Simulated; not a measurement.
## Electronic structure of AlClH₄OSi (SMILES [OH][Al]([SiH3])[Cl]) in real space

```tsv
atom	x (Å)	y (Å)	z (Å)
O	0.3118	1.8468	-1.1564
Al	-0.1798	0.2511	-0.9137
Si	0.1388	-0.7600	1.2758
Cl	-1.0435	-0.7982	-2.5197
H	0.2282	2.3164	-1.9855
H	-0.5448	0.0460	2.3242
H	-0.4074	-2.1430	1.3103
H	1.5888	-0.8162	1.6090
```

Geometry: PBE0-D4/def2-TZVP.

These are results of an electronic-structure code, RKS PBE0-D4/def2-TZVPP, not measurements.

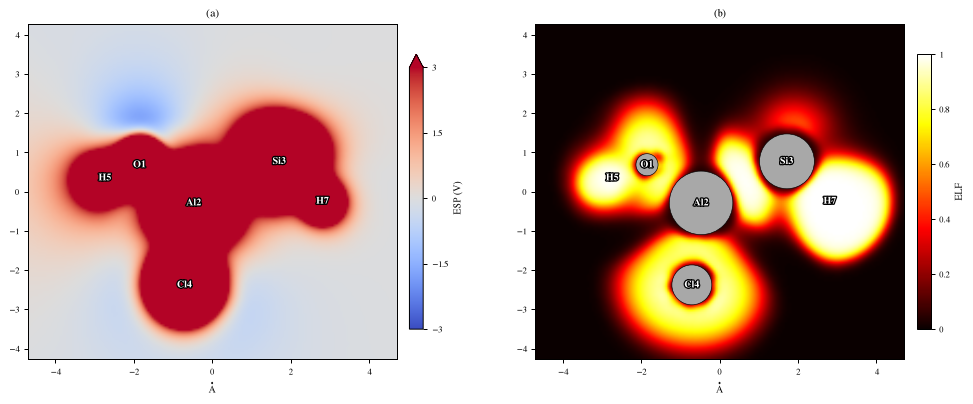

Figure 1. (a) molecular electrostatic potential; (b) electron localisation function on the plane of atoms O1, Al2 and Cl4. Grey discs cover the atomic cores in the ELF map.

> Describe what can be read from this map.

Atoms in the plane: O, Al, Si, Cl and H. Al–O (1.69 Å): the ELF peaks at about 0.85 in the valence shell of O, 0.6 Å from its nucleus, and is about 0.45 at the midpoint. Al–Cl (2.10 Å): the ELF peaks at about 0.85 in the valence shell of Cl, 0.9 Å from its nucleus, and is about 0.80 at the midpoint. Al–Si (2.43 Å): the ELF peaks at about 1 between the atoms (localised, covalent bonding). O–H (0.96 Å): the ELF climbs to about 1 towards the hydrogen, as it does in any bond to H (a covalent bond by its length). Si–H (1.49 Å): the ELF climbs to about 1 towards the hydrogen. The ELF also peaks beside Cl4 and O1, away from the bonds: lone-pair regions. In this plane, outside the dense part of the molecule, the potential is most negative (−1.7 V) near O1.

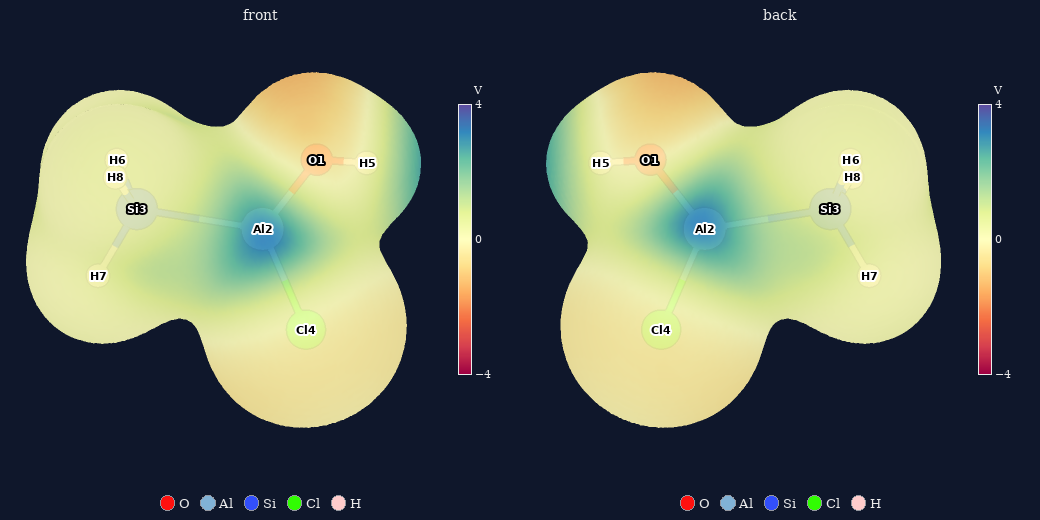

Figure 2. The molecular electrostatic potential painted on the density surface at 0.002 e/bohr³, seen from the front and from behind; the colour scale runs from red (negative) to blue (positive).

> Which sites attract a positive test charge, and which a negative one?

A positive charge is drawn to the negative regions and a negative charge to the positive ones. The most negative region (about −1.2 V, or −28 kcal/mol for a unit charge) lies over O1, the most positive (about +3.1 V, or +71 kcal/mol for a unit charge) over Al2. O1 is a likely acceptor of a hydrogen bond.

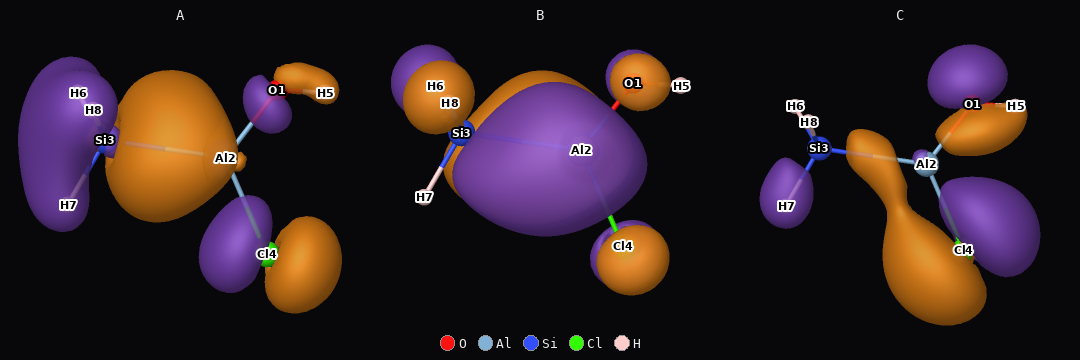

Figure 3. Three frontier orbitals at ±0.08 Å⁻³ᐟ² (orange and purple are the two phases), in no order.

> Which picture is the HOMO−1, the HOMO and the LUMO?

C is the HOMO−1 (−9.25 eV). Its weight (Hirshfeld) is mainly on Cl4 (about 65 %) and O1 (about 20 %); largely a lone pair of Cl4. A is the HOMO (−8.22 eV). Its weight (Hirshfeld) is mainly on Si3 (about 40 %), Al2 (about 25 %) and Cl4 (about 15 %). B is the LUMO (−1.32 eV). By Hirshfeld shares it lies mainly on Al2 (about 55 %), Si3 (about 25 %) and Cl4 (about 10 %).

> What is the HOMO–LUMO gap?

6.90 eV between the orbital energies.

The PBE0-D4/def2-TZVPP single point behind this (8 atoms in its input) needed 3.2 s of wall time on 2 threads of Arm Neoverse V2. Launch command: `dft run in.yaml --threads 2 --pin off --events-out ev --progress --plain --max-ram 4352MiB`. The host was shared with other jobs. The program was a development build.
